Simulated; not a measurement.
C₃Ge₂ (triplet)

Input

```
crystal:
  periodic: [false, false, false]
  atoms:
    - {symbol: Ge, position_ang: [-1.667124, -2.458237, 1.065415]}
    - {symbol: Ge, position_ang: [1.668206, 2.464095, -1.050001]}
    - {symbol: C, position_ang: [0.684080, 1.014962, -0.444815]}
    - {symbol: C, position_ang: [-0.000090, -0.002356, -0.005639]}
    - {symbol: C, position_ang: [-0.685072, -1.018475, 0.435049]}
basis:
  gaussian: {orbitals: def2-TZVP, initial_orbitals: start.molden}
magnetization: {spin_polarized: true, initial_magnetization: 2}
hamiltonian: {xc: pbe0, dispersion: d4}
scf: {omitted_lower_state_checks: [starts]}
output: {orbitals: {seedname: orbitals}}
```

Run with:

```sh
dft run in.yaml --threads 4 --pin off --events-out ev --progress --plain --max-ram 4787MiB
```

Geometry: PBE-D4/def2-SVP.

These are results of an electronic-structure code, UKS PBE0-D4/def2-TZVP, not measurements.

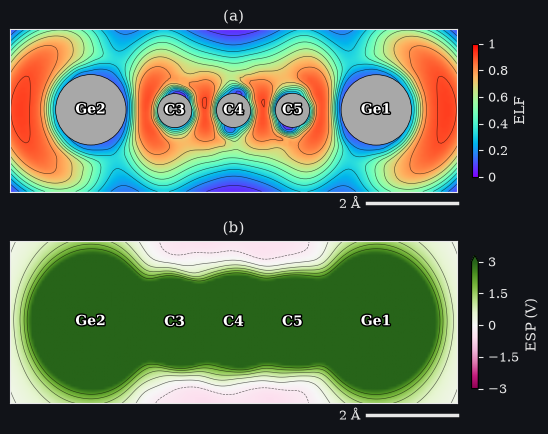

Figure 1. (a) ELF; (b) electrostatic potential on a plane that holds the molecular axis. Grey discs cover the atomic cores in the ELF map.

Q: Read the bonding off the picture.

A:
- The plane passes through Ge and C nuclei.
- C–C (1.30 Å): the ELF peaks at about 0.90 between the atoms: a multiple bond.
- C–Ge (1.85 Å): the ELF peaks at about 0.90 in the valence shell of C, 0.6 Å from its nucleus, and is about 0.50 at the midpoint.
- In this plane, outside the dense part of the molecule, the potential is most negative (−0.6 V) near C3 and C5.

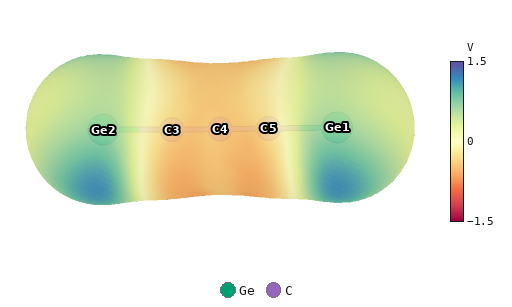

Figure 2. The molecular electrostatic potential painted on the density surface at 0.002 e/bohr³, seen at a tilt; red is negative and blue positive.

Q: Which sites attract a positive test charge, and which a negative one?

A: A positive charge is drawn to the negative regions and a negative charge to the positive ones. The most negative region (about −0.6 V) lies over C3, C4 and C5, the most positive (about +1.2 V) over Ge1 and Ge2.

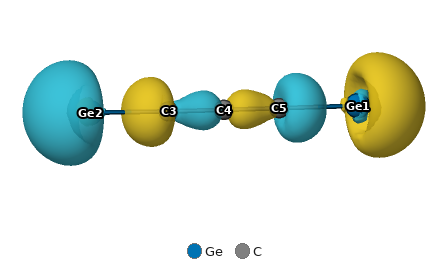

Figure 3. The HOMO−1 (β) at ±0.15 Å⁻³ᐟ² (yellow and cyan are the two phases), seen from one side.

Q: Describe this orbital and give its energy.

A: Its weight (Hirshfeld) is mainly on Ge1 (about 35 %), Ge2 (about 35 %), C3 (about 10 %) and C5 (about 10 %); it is of σ type; it is ungerade (odd under inversion). Its energy is −8.41 eV.

The PBE0-D4/def2-TZVP single point behind this (5 atoms in its input) took 20 s on 4 threads of Arm Neoverse V2. The host was shared with other jobs. The program was a development build.
